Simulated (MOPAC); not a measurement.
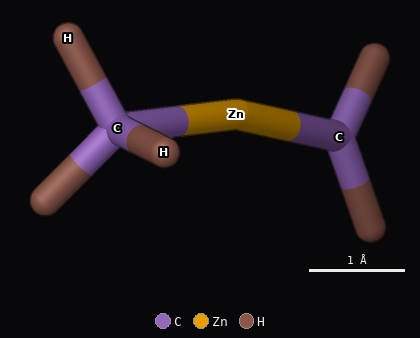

The structure as given in the input (stick view, seen at a tilt). Sticks mark near contacts.

## Run report: C2H5Zn, property calculation

C2H5Zn, multiplicity 2, SMILES [CH2][Zn][CH3], computed with PM6-ORG, unrestricted, dispersion built in, COSMO solvent dmso (MOPAC 23.2.5).

The geometry was optimised with PM6-ORG.

Input file (calc.mop)
```
PM6-ORG 1SCF EPS=46.8 MULLIK SPIN SUPER PI UHF DOUBLET AUX(PRECISION=9) THREADS=1
C2H5Zn, PM6-ORG

C     -1.166456 +1     1.157013 +1    -1.329605 +1
Zn     0.006736 +1     0.342424 +1    -0.146604 +1
C      0.956786 +1    -0.838006 +1     1.042562 +1
H     -1.801155 +1     0.636217 +1    -2.026564 +1
H     -1.270285 +1     2.228744 +1    -1.385577 +1
H      1.340383 +1    -0.267921 +1     1.896876 +1
H      1.807566 +1    -1.306816 +1     0.538572 +1
H      0.324748 +1    -1.639938 +1     1.433083 +1
```

Machine: 1 thread of Arm Neoverse N1, 54 GiB of memory available, shared host.

Command:
```bash
mopac calc.mop
```

The program's output
```
MOPAC v23.2.5
PM6-ORG CALCULATION RESULTS

 *  PM6-ORG    - The PM6-ORG Hamiltonian to be used
 *  DOUBLET    - SPIN STATE DEFINED AS A DOUBLET
 *  UHF        - UNRESTRICTED HARTREE-FOCK CALCULATION
 *  EPS=46.8   - USE COSMO IMPLICIT SOLVATION MODEL
 *  1SCF       - DO 1 SCF AND THEN STOP
 *  THREADS=1  - MULTI-THREADING NOT USED
 *  AUX        - OUTPUT AUXILIARY INFORMATION
 *  SPIN       - FINAL UHF SPIN MATRIX TO BE PRINTED
 *  SUPER      - PRINT SUPERDELOCALIZABILITIES
 *  MULLIK     - THE MULLIKEN ANALYSIS TO BE PERFORMED
 *  PI         - BONDS MATRIX, SPLIT INTO SIGMA-PI-DELL COMPONENTS, TO BE PRINTED
PM6-ORG 1SCF EPS=46.8 MULLIK SPIN SUPER PI UHF DOUBLET AUX(PRECISION=9) THREADS=1
 C2H5Zn, PM6-ORG

   ATOM   CHEMICAL          X               Y               Z
  NUMBER   SYMBOL      (ANGSTROMS)     (ANGSTROMS)     (ANGSTROMS)

     1       C         -1.16645600  *   1.15701300  *  -1.32960500  *
     2      Zn          0.00673600  *   0.34242400  *  -0.14660400  *
     3       C          0.95678600  *  -0.83800600  *   1.04256200  *
     4       H         -1.80115500  *   0.63621700  *  -2.02656400  *
     5       H         -1.27028500  *   2.22874400  *  -1.38557700  *
     6       H          1.34038300  *  -0.26792100  *   1.89687600  *
     7       H          1.80756600  *  -1.30681600  *   0.53857200  *
     8       H          0.32474800  *  -1.63993800  *   1.43308300  *

          CARTESIAN COORDINATES

    NO.       ATOM           X           Y           Z

     1         C         -1.1665      1.1570     -1.3296
     2        Zn          0.0067      0.3424     -0.1466
     3         C          0.9568     -0.8380      1.0426
     4         H         -1.8012      0.6362     -2.0266
     5         H         -1.2703      2.2287     -1.3856
     6         H          1.3404     -0.2679      1.8969
     7         H          1.8076     -1.3068      0.5386
     8         H          0.3247     -1.6399      1.4331

           Empirical Formula: C2 H5 Zn  =     8 atoms

      MOLECULAR POINT GROUP   :   C1

 DOUBLET STATE CALCULATION

          UHF CALCULATION, NO. OF ALPHA ELECTRONS =    8
                           NO. OF BETA  ELECTRONS =    7

 -------------------------------------------------------------------------------
 PM6-ORG 1SCF EPS=46.8 MULLIK SPIN SUPER PI UHF DOUBLET AUX(PRECISION=9) THREADS=1
 C2H5Zn, PM6-ORG

     1SCF WAS SPECIFIED, SO BFGS WAS NOT USED
     SCF FIELD WAS ACHIEVED

                              PM6-ORG CALCULATION

          FINAL HEAT OF FORMATION =         47.37609 KCAL/MOL =     198.22156 KJ/MOL
          VAN DER WAALS AREA      =         99.21 SQUARE ANGSTROMS

          DIELECTRIC ENERGY       =         -0.24199 EV
          COSMO AREA              =         99.21 SQUARE ANGSTROMS
          COSMO VOLUME            =         75.75 CUBIC ANGSTROMS

          IONIZATION POTENTIAL    =          9.073138 EV
          ALPHA SOMO LUMO (EV)    =         -9.343  1.577
          BETA  SOMO LUMO (EV)    =         -9.073  1.007
          NO. OF ALPHA ELECTRONS  =          8
          NO. OF BETA  ELECTRONS  =          7
          MOLECULAR WEIGHT        =         94.4415         POINT GROUP:  C1

          MOLECULAR DIMENSIONS (Angstroms)

            Atom       Atom       Distance
            H     6    H     4     5.10687
            H     5    H     8     3.28245
            H     7    H     5     1.63721

          SCF CALCULATIONS        =          2

          WALL-CLOCK TIME         =      0.016 SECONDS
          COMPUTATION TIME        =      0.018 SECONDS

   ATOM   CHEMICAL          X               Y               Z
  NUMBER   SYMBOL      (ANGSTROMS)     (ANGSTROMS)     (ANGSTROMS)

     1       C         -1.16645600  *   1.15701300  *  -1.32960500  *
     2      Zn          0.00673600  *   0.34242400  *  -0.14660400  *
     3       C          0.95678600  *  -0.83800600  *   1.04256200  *
     4       H         -1.80115500  *   0.63621700  *  -2.02656400  *
     5       H         -1.27028500  *   2.22874400  *  -1.38557700  *
     6       H          1.34038300  *  -0.26792100  *   1.89687600  *
     7       H          1.80756600  *  -1.30681600  *   0.53857200  *
     8       H          0.32474800  *  -1.63993800  *   1.43308300  *

                             CARTESIAN COORDINATES

   1    C       -1.166456000     1.157013000    -1.329605000
   2   Zn        0.006736000     0.342424000    -0.146604000
   3    C        0.956786000    -0.838006000     1.042562000
   4    H       -1.801155000     0.636217000    -2.026564000
   5    H       -1.270285000     2.228744000    -1.385577000
   6    H        1.340383000    -0.267921000     1.896876000
   7    H        1.807566000    -1.306816000     0.538572000
   8    H        0.324748000    -1.639938000     1.433083000

           Empirical Formula: C2 H5 Zn  =     8 atoms

      MOLECULAR POINT GROUP   :   C1

          ALPHA EIGENVALUES
 -24.04709 -20.58460 -14.15188 -13.62091 -13.58835 -12.01722  -9.43945  -9.34281
   1.57653   1.66344   3.45463   4.85394   7.10453   7.15470   7.19772   7.32055
   7.48047

           BETA EIGENVALUES
 -23.99315 -20.28676 -13.76615 -13.61626 -13.56108 -11.53091  -9.07314   1.00674
   1.51385   2.86274   3.77061   4.78174   7.13917   7.19100   7.33544   7.62411
   7.68870

           SUPERDELOCALIZABILITIES

 Mulliken electronegativity:        9.391129
 Parr & Pople absolute hardness:    0.048320
 Schuurmann MO shift alpha:        -9.391129

 Ehomo:                            -9.439449
 Elumo:                            -9.342809

  a   n        Dn(r)        De(r)   q(r) - Z(r)

  C   1   -10.123960   -41.044594    -4.951173
 Zn   2    -9.629836    -1.175800    -1.086146
  C   3   -20.999532    -0.744150    -3.349564

 Total:   -40.753328   -42.964543

  a   n        piS(r)

  C   1    -3.005475
 Zn   2    -0.144322
  C   3    -0.345712

 Total:    -3.495509

  a   n       homo-1         homo         lumo       lumo+1

  C   1    44.535517    97.576060    24.056677     2.047672
 Zn   2    26.916331     2.243789    21.958947    97.099428
  C   3    16.174547     0.112808    50.175436     0.085634

              NET ATOMIC CHARGES AND DIPOLE CONTRIBUTIONS

  ATOM NO.   TYPE          CHARGE      No. of ELECS.   s-Pop       p-Pop
    1          C          -0.253698        4.2537     1.03385     3.21984
    2         Zn           0.409401        1.5906     0.99991     0.59069
    3          C          -0.355826        4.3558     0.91539     3.44043
    4          H           0.021098        0.9789     0.97890
    5          H           0.030299        0.9697     0.96970
    6          H           0.055146        0.9449     0.94485
    7          H           0.050121        0.9499     0.94988
    8          H           0.043458        0.9565     0.95654
 DIPOLE           X         Y         Z       TOTAL
 POINT-CHG.     0.290     0.357     0.074     0.466
 HYBRID         0.308     0.660    -0.023     0.728
 SUM            0.598     1.016     0.052     1.180

          ATOMIC ORBITAL ELECTRON POPULATIONS

     Atom    s        px        py        pz
    1  C   1.03385   1.06501   1.08250   1.07233
    2 Zn   0.99991   0.19328   0.16871   0.22871
    3  C   0.91539   1.13575   1.14052   1.16416
    4  H   0.97890
    5  H   0.96970
    6  H   0.94485
    7  H   0.94988
    8  H   0.95654

          SIGMA-PI BOND-ORDER MATRIX

                 S-SIGMA    P-SIGMA      P-PI     S-SIGMA    P-SIGMA      P-PI
                  C  1       C  1       C  1      Zn  2      Zn  2      Zn  2
------------------------------------------------------------------------------
 S-SIGMA  C  1   0.983169
 P-SIGMA  C  1   0.000000   1.920186
   P-PI   C  1   0.000000   0.000000   0.035026
 S-SIGMA Zn  2   0.210704   0.268255   0.000011   0.988287
 P-SIGMA Zn  2   0.170278   0.217890   0.000159   0.000000   0.786039
   P-PI  Zn  2   0.000165   0.000060   0.034637   0.000000   0.000000   0.084174
 S-SIGMA  C  3   0.019708   0.015541   0.000129   0.146658   0.115586   0.000245
 P-SIGMA  C  3   0.022259   0.007420   0.000038   0.330324   0.268694   0.000039
   P-PI   C  3   0.000134   0.000021   0.000024   0.000016   0.000226   0.026195
 S-SIGMA  H  4   0.283139   0.704485   0.000002   0.002955   0.000748   0.004111
 S-SIGMA  H  5   0.276324   0.706334   0.000001   0.005705   0.001180   0.005374
 S-SIGMA  H  6   0.000149   0.000026   0.000015   0.009970   0.004322   0.004890
 S-SIGMA  H  7   0.000145   0.000049   0.000009   0.007933   0.003730   0.004570
 S-SIGMA  H  8   0.000164   0.000105   0.000002   0.005755   0.003227   0.003887

                 S-SIGMA    P-SIGMA      P-PI     S-SIGMA    S-SIGMA    S-SIGMA
                  C  3       C  3       C  3       H  4       H  5       H  6
------------------------------------------------------------------------------
 S-SIGMA  C  3   0.988586
 P-SIGMA  C  3   0.000000   2.872533
   P-PI   C  3   0.000000   0.000000   0.026792
 S-SIGMA  H  4   0.000010   0.000007   0.000016   0.996285
 S-SIGMA  H  5   0.000009   0.000016   0.000032   0.000721   0.995819
 S-SIGMA  H  6   0.226457   0.748120   0.000012   0.000000   0.000104   0.996946
 S-SIGMA  H  7   0.230092   0.747834   0.000046   0.000037   0.000016   0.001468
 S-SIGMA  H  8   0.234152   0.747782   0.000070   0.000054   0.000003   0.001414

                 S-SIGMA    S-SIGMA
                  H  7       H  8
------------------------------
 S-SIGMA  H  7   0.997360
 S-SIGMA  H  8   0.001432   0.998048

                    (SZ)    =    0.500000
                    (S**2)  =    0.766451

          SPIN DENSITY MATRIX

               S  C  1   PX  C  1   PY  C  1   PZ  C  1    S Zn  2   PX Zn  2
 ------------------------------------------------------------------------------
  S  C    1   0.054293
 PX  C    1   0.009277   0.552211
 PY  C    1  -0.009552   0.017194   0.068760
 PZ  C    1   0.015124  -0.447821  -0.028050   0.503321
  S Zn    2  -0.011472  -0.008269   0.011486  -0.019580  -0.032948
 PX Zn    2   0.001588   0.084250  -0.000872  -0.067041   0.022228  -0.009127
 PY Zn    2   0.001219   0.001209   0.003504  -0.003433  -0.014121   0.015107
 PZ Zn    2   0.001457  -0.067534  -0.007481   0.075494   0.020879  -0.032428
  S  C    3  -0.002091   0.001670  -0.001129   0.001216   0.014809  -0.011759
 PX  C    3   0.005161  -0.005422  -0.001864   0.008726  -0.009735   0.005862
 PY  C    3  -0.005942  -0.000650   0.001633  -0.003920   0.010615  -0.009357
 PZ  C    3   0.006248   0.005921  -0.001705  -0.001165  -0.011549   0.010710
  S  H    4  -0.000098   0.001633   0.001436   0.000461   0.008209  -0.003583
  S  H    5   0.000085   0.001310  -0.002542  -0.000599   0.007753  -0.005877
  S  H    6  -0.000328   0.001467   0.000238  -0.002317   0.000433   0.000878
  S  H    7  -0.000114  -0.008068  -0.000186   0.007221   0.000506  -0.001098
  S  H    8   0.000012   0.005500   0.000336  -0.005139   0.001025   0.002218

              PY Zn  2   PZ Zn  2    S  C  3   PX  C  3   PY  C  3   PZ  C  3
 ------------------------------------------------------------------------------
 PY Zn    2  -0.011230
 PZ Zn    2   0.014930  -0.011937
  S  C    3   0.008059  -0.012041  -0.005154
 PX  C    3  -0.005873   0.009577   0.002106   0.000496
 PY  C    3   0.005462  -0.010160  -0.002034  -0.000749   0.000977
 PZ  C    3  -0.007171   0.008594   0.002427   0.000665  -0.000963   0.000892
  S  H    4   0.004792  -0.003303  -0.001054  -0.000703   0.000591  -0.000888
  S  H    5  -0.000689  -0.006129  -0.001213  -0.000254   0.000719  -0.000323
  S  H    6  -0.001583   0.000038   0.000487  -0.000542   0.000733  -0.000562
  S  H    7  -0.000576   0.002711   0.000288  -0.000186   0.000380  -0.000623
  S  H    8  -0.000108  -0.000191  -0.000025  -0.000348   0.000121  -0.000135

               S  H  4    S  H  5    S  H  6    S  H  7    S  H  8
 ------------------------------------------------------------------
  S  H    4  -0.055616
  S  H    5   0.007397  -0.055356
  S  H    6  -0.000064   0.000510   0.000008
  S  H    7   0.000163   0.000041  -0.000348   0.000225
  S  H    8   0.000165  -0.000172  -0.000274  -0.000378   0.000185

          ATOMIC ORBITAL SPIN POPULATIONS

    Atom   Total    s     px     py     pz
         Atomic
    1  C  1.1786  0.054  0.552  0.069  0.503
    2 Zn -0.0652 -0.033 -0.009 -0.011 -0.012
    3  C -0.0028 -0.005  0.000  0.001  0.001
    4  H -0.0556 -0.056
    5  H -0.0554 -0.055
    6  H  0.0000  0.000
    7  H  0.0002  0.000
    8  H  0.0002  0.000

           MULLIKEN POPULATION ANALYSIS

        MULLIKEN POPULATIONS AND CHARGES

      NO.  ATOM   POPULATION      CHARGE
        1    C     4.364514     -0.364514
        2   Zn     1.369098      0.630902
        3    C     4.459016     -0.459016
        4    H     0.982832      0.017168
        5    H     0.972285      0.027715
        6    H     0.944757      0.055243
        7    H     0.950029      0.049971
        8    H     0.957470      0.042530

 *                    *
 * JOB ENDED NORMALLY *
 *                    *

 TOTAL JOB TIME:             0.02 SECONDS

 == MOPAC DONE ==
```

Summary

- outcome: converged
- heat of formation: 47.38 kcal/mol
- basis functions: 17
- ⟨S²⟩: 0.766
- dipole moment: 1.18 D
- peak memory: 0.12 GiB

MOPAC's energies along a path are heats of formation.
